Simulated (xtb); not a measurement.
## Run report: C$_{4}$H$_{12}$Si, frequency calculation (part 1 of 2)

- system: C$_{4}$H$_{12}$Si, SMILES C[Si](C)(C)C
- method: GFN2-xTB (xtb 6.7.1 later snapshot)

The geometry was optimised with GFN2-xTB.

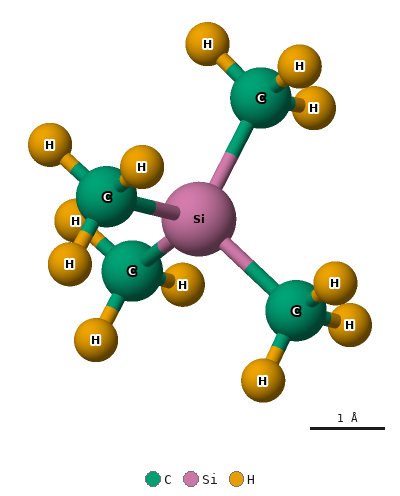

Figure 1. The structure as given in the input (ball-and-stick view, seen at an oblique angle).

Input (start.xyz)
```
17
C4H12Si
C     -0.375815     0.874009    -1.655121
Si    -0.000002     0.000004     0.000006
C      1.650608     0.651993     0.703542
C      0.131075    -1.882381    -0.289832
C     -1.405864     0.356388     1.241419
H     -0.456253     1.949179    -1.525768
H     -1.311056     0.525842    -2.083256
H      0.406057     0.690739    -2.386069
H      1.896005     0.172505     1.646445
H      1.609454     1.722254     0.882552
H      2.473271     0.466848     0.019333
H      0.344134    -2.411356     0.634282
H      0.923993    -2.120481    -0.992531
H     -0.793348    -2.286413    -0.691573
H     -2.361413    -0.002948     0.871287
H     -1.222888    -0.127245     2.196308
H     -1.507928     1.421092     1.428995
```

File detailed.inp
```
$hess
   step=0.02
$end
```

Run as:
```bash
xtb start.xyz -I detailed.inp --gfn 2 --hess > run.log 2> xtb.err
```

The program's output
```
* xtb version 6.7.1
   ID    Z sym.   atoms
    1    6 C      1, 3-5
    2   14 Si     2
    3    1 H      6-17

           -------------------------------------------------
          |                Calculation Setup                |
           -------------------------------------------------

          program call               : xtb start.xyz -I detailed.inp --gfn 2 --hess
          coordinate file            : start.xyz
          omp threads                :                     1

           -------------------------------------------------
          |                 G F N 2 - x T B                 |
           -------------------------------------------------

      * Hamiltonian:
        H0-scaling (s, p, d)           1.850000    2.230000    2.230000
        zeta-weighting                 0.500000
      * Dispersion:
        s8                             2.700000
        a1                             0.520000
        a2                             5.000000
        s9                             5.000000
      * Repulsion:
        kExp                           1.500000    1.000000
        rExp                           1.000000
      * Coulomb:
        alpha                          2.000000
        third order                    shell-resolved
        anisotropic                    true
        a3                             3.000000
        a5                             4.000000
        cn-shift                       1.200000
        cn-exp                         4.000000
        max-rad                        5.000000

          ...................................................
          :                      SETUP                      :
          :.................................................:
          :  # basis functions                  38          :
          :  # atomic orbitals                  37          :
          :  # shells                           23          :
          :  # electrons                        32          :
          :  max. iterations                   250          :
          :  Hamiltonian                  GFN2-xTB          :
          :  restarted?                      false          :
          :  GBSA solvation                  false          :
          :  PC potential                    false          :
          :  electronic temp.          300.0000000     K    :
          :  accuracy                    1.0000000          :
          :  -> integral cutoff          0.2500000E+02      :
          :  -> integral neglect         0.1000000E-07      :
          :  -> SCF convergence          0.1000000E-05 Eh   :
          :  -> wf. convergence          0.1000000E-03 e    :
          :  Broyden damping             0.4000000          :
          :  net charge                          0          :
          :  unpaired electrons                  0          :
          ...................................................

 iter      E             dE          RMSdq      gap      omega  full diag
   1    -16.5465767 -0.165466E+02  0.282E+00    8.05       0.0  T
   2    -16.6218050 -0.752283E-01  0.138E+00    6.88       1.0  T
   3    -16.6346048 -0.127998E-01  0.921E-01    7.52       1.0  T
   4    -16.6412995 -0.669471E-02  0.237E-01    7.28       1.0  T
   5    -16.6414028 -0.103292E-03  0.104E-01    7.30       1.0  T
   6    -16.6414451 -0.422662E-04  0.178E-02    7.31       1.4  T
   7    -16.6414451 -0.858988E-07  0.882E-03    7.32       2.7  T
   8    -16.6414458 -0.648488E-06  0.685E-04    7.32      35.4  T
   9    -16.6414458 -0.244142E-08  0.411E-04    7.32      59.0  T

   *** convergence criteria satisfied after 9 iterations ***

         #    Occupation            Energy/Eh            Energy/eV
      -------------------------------------------------------------
         1        2.0000           -0.7261767             -19.7603
       ...           ...                  ...                  ...
        10        2.0000           -0.4571108             -12.4386
        11        2.0000           -0.4514275             -12.2840
        12        2.0000           -0.4514273             -12.2840
        13        2.0000           -0.4514272             -12.2840
        14        2.0000           -0.3900423             -10.6136
        15        2.0000           -0.3900414             -10.6136
        16        2.0000           -0.3900407             -10.6135 (HOMO)
        17                         -0.1211593              -3.2969 (LUMO)
        18                         -0.1211569              -3.2968
        19                         -0.1211542              -3.2968
        20                         -0.0118661              -0.3229
        21                         -0.0118629              -0.3228
       ...                                ...                  ...
        37                          0.5052487              13.7485
      -------------------------------------------------------------
                  HL-Gap            0.2688814 Eh            7.3166 eV
             Fermi-level           -0.2556000 Eh           -6.9552 eV

 SCC (total)                   0 d,  0 h,  0 min,  0.010 sec
 SCC setup                      ...        0 min,  0.000 sec (  1.042%)
 Dispersion                     ...        0 min,  0.000 sec (  0.763%)
 classical contributions        ...        0 min,  0.000 sec (  0.193%)
 integral evaluation            ...        0 min,  0.001 sec ( 13.607%)
 iterations                     ...        0 min,  0.005 sec ( 48.412%)
 molecular gradient             ...        0 min,  0.003 sec ( 34.315%)
 printout                       ...        0 min,  0.000 sec (  1.527%)

         :::::::::::::::::::::::::::::::::::::::::::::::::::::
         ::                     SUMMARY                     ::
         :::::::::::::::::::::::::::::::::::::::::::::::::::::
         :: total energy             -16.386985859508 Eh    ::
         :: gradient norm              0.000050985080 Eh/a0 ::
         :: HOMO-LUMO gap              7.316634796488 eV    ::
         ::.................................................::
         :: SCC energy               -16.641387331174 Eh    ::
         :: -> isotropic ES            0.022699167946 Eh    ::
         :: -> anisotropic ES          0.006755062048 Eh    ::
         :: -> anisotropic XC          0.010436789487 Eh    ::
         :: -> dispersion             -0.009643810148 Eh    ::
         :: repulsion energy           0.254401471666 Eh    ::
         :: add. restraining           0.000000000000 Eh    ::
         :: total charge               0.000000000000 e     ::
         :::::::::::::::::::::::::::::::::::::::::::::::::::::

           -------------------------------------------------
          |                Numerical Hessian                |
           -------------------------------------------------
step length          :   0.02000
SCC accuracy         :   0.30000
Hessian scale factor :   1.00000
frozen atoms in %    :   0.00000    0
RMS gradient         :   0.00005
estimated CPU  time      0.02 min

writing file <hessian>, containing the non-mass-weighted Hessian matrix in atomic units (Eₕ/Bohr²).

 projected vibrational frequencies (cm⁻¹)
eigval :       -0.00    -0.00    -0.00    -0.00     0.00     0.00
eigval :       86.32   109.29   110.06   110.59   156.11   156.19
eigval :      201.54   201.56   201.65   604.48   728.57   728.60
eigval :      728.74   777.53   777.61   777.68   803.56   803.60
eigval :      876.59   876.62   876.76  1374.62  1374.70  1374.72
eigval :     1379.46  1486.85  1487.01  1487.14  1490.21  1490.46
eigval :     1495.30  1495.40  1495.54  3038.64  3038.78  3038.87
eigval :     3040.25  3040.32  3040.38  3040.96  3041.00  3042.82
eigval :     3048.17  3048.27  3048.55
           -------------------------------------------------
          |                Property Printout                |
           -------------------------------------------------

    * Orbital Energies and Occupations

         #    Occupation            Energy/Eh            Energy/eV
      -------------------------------------------------------------
         1        2.0000           -0.7261807             -19.7604
       ...           ...                  ...                  ...
         4        2.0000           -0.5623267             -15.3017
         5        2.0000           -0.5233067             -14.2399
         6        2.0000           -0.4629749             -12.5982
         7        2.0000           -0.4629747             -12.5982
         8        2.0000           -0.4629745             -12.5982
         9        2.0000           -0.4571102             -12.4386
        10        2.0000           -0.4571093             -12.4386
        11        2.0000           -0.4514259             -12.2839
        12        2.0000           -0.4514258             -12.2839
        13        2.0000           -0.4514257             -12.2839
        14        2.0000           -0.3900431             -10.6136
        15        2.0000           -0.3900422             -10.6136
        16        2.0000           -0.3900415             -10.6136 (HOMO)
        17                         -0.1211641              -3.2970 (LUMO)
        18                         -0.1211617              -3.2970
        19                         -0.1211590              -3.2969
        20                         -0.0118698              -0.3230
        21                         -0.0118666              -0.3229
        22                          0.0836880               2.2773
        23                          0.1989828               5.4146
        24                          0.1989848               5.4147
        25                          0.1989861               5.4147
        26                          0.2250343               6.1235
        27                          0.2250347               6.1235
       ...                                ...                  ...
        37                          0.5052453              13.7484
      -------------------------------------------------------------
                  HL-Gap            0.2688774 Eh            7.3165 eV
             Fermi-level           -0.2556028 Eh           -6.9553 eV

     #   Z          covCN         q      C6AA      α(0)
     1   6          3.648    -0.205    24.938     7.175
     2  14          3.493     0.479   101.377    19.499
     3   6          3.648    -0.205    24.938     7.175
     4   6          3.648    -0.205    24.938     7.175
     5   6          3.648    -0.205    24.938     7.175
     6   1          0.925     0.028     2.609     2.526
     7   1          0.925     0.028     2.609     2.526
     8   1          0.925     0.028     2.609     2.526
     9   1          0.925     0.028     2.609     2.526
    10   1          0.925     0.028     2.609     2.526
    11   1          0.925     0.028     2.609     2.526
    12   1          0.925     0.028     2.609     2.526
    13   1          0.925     0.028     2.609     2.526
    14   1          0.925     0.028     2.609     2.526
    15   1          0.925     0.028     2.609     2.526
    16   1          0.925     0.028     2.609     2.526
    17   1          0.925     0.028     2.609     2.526

 Mol. C6AA /au·bohr⁶  :       2411.334121
 Mol. C8AA /au·bohr⁸  :      66403.442389
 Mol. α(0) /au        :         78.505920

Wiberg/Mayer (AO) data.
largest (>0.10) Wiberg bond orders for each atom

 ---------------------------------------------------------------------------
     #   Z sym  total        # sym  WBO       # sym  WBO       # sym  WBO
```

Timing: the xtb run behind this (17 atoms in its input) took 0.98 s on one thread of Arm Neoverse N1. The host was shared, so the time is rough.
